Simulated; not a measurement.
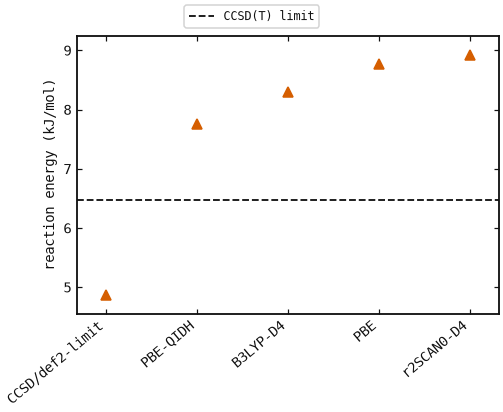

Electronic reaction energy of SnH₃O₂Br ([OH][SnH]([OH])[Br]) + SnH₄ ([SnH4]) → SnH₄O₂ ([OH][SnH2][OH]) + SnH₃Br ([Br][SnH3]) (SMILES in brackets) at several levels (functionals in def2-TZVPP unless a basis is named), isolated molecules at PBE0-D4 triple-zeta geometries, minima by their frequencies, no zero-point or thermal terms. The line is frozen-core CCSD(T) at the basis limit (MP2 extrapolated from triple and quadruple zeta, plus CCSD(T) less MP2 in a smaller set). PBE-QIDH holds a correlation term that converges slowly with the basis, so part of the distance to the limit is basis error. No dispersion term is added to PBE-QIDH and PBE. Core potentials past Kr.

What do zero-point energy and temperature add?

Answer. Zero-point change 2.6 kJ/mol; at 298.15 K and 1 bar the CCSD(T) limit plus thermal terms gives an enthalpy of reaction of 7.1 and a free energy of 6.2 kJ/mol (harmonic PBE0-D4 modes, ideal gas).

Which level comes closest to the line (CCSD(T) limit), and which misses most?

Answer. Closest PBE-QIDH (7.8 kJ/mol), against 6.5 kJ/mol; farthest r2SCAN0-D4 (8.9 kJ/mol).

Note: no scalar relativity up to krypton; outer-core shells are correlated without core-valence functions, which makes the correlated values less sure; spin-orbit coupling is left out, and with Sn it can shift these values.
